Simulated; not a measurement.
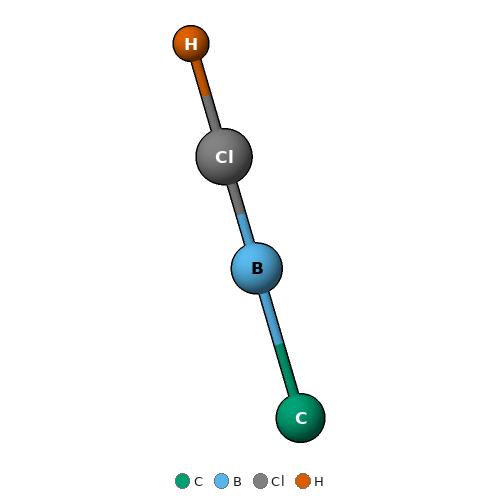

The structure as it stands in the input.

Input:

```yaml
crystal:
  periodic: [false, false, false]
  atoms:
    - {symbol: C, position_ang: [1.280080, -1.472134, 1.109825]}
    - {symbol: B, position_ang: [0.276298, -0.317788, 0.239683]}
    - {symbol: Cl, position_ang: [-0.473031, 0.544085, -0.410557]}
    - {symbol: H, position_ang: [-1.231904, 1.416648, -1.067556]}
basis:
  gaussian: {orbitals: def2-SVPD}
total_charge: -1
hamiltonian: {xc: pbe, dispersion: d4}
relax: {f_tol: 0.03, max_steps: 250}
```

Command:

```sh
dft run in.yaml --threads 2 --pin off --events-out ev --progress --plain --max-ram 4352MiB
```

Output (its end):

```
mean field -14233.80292381 eV, -523.0826094319 hartree, gradient 9.6e-6 eV, S^2 0.000000; 5 other end points of the search recorded, 0 dependent functions left out
the calculation of the forces begins
reference -14233.80296185 eV, -523.0826108298 hartree; 15, 15 occupied and 60, 60 virtual orbitals, 668 factors
Total energy: -14233.89888639 eV, -523.0861359917 hartree
Atom 0 at     1.174565    -1.392291     1.256809 Å, force    -0.002046    -0.000842     0.003726 eV/Å
Atom 1 at     0.449900    -0.522239     0.406800 Å, force    -0.003130     0.009856    -0.017170 eV/Å
Atom 2 at    -0.201124     0.368624    -0.940199 Å, force     0.003562    -0.006602     0.011606 eV/Å
Atom 3 at    -1.571898     1.716717    -0.852015 Å, force     0.001614    -0.002411     0.001837 eV/Å
Dipole moment:    -0.374568     0.529760    -0.877676 e Å
```

The run behind this (4 atoms in its input) needed 25 s (wall time) on 2 threads of Arm Neoverse V1. The host was shared, and the program was a development build.
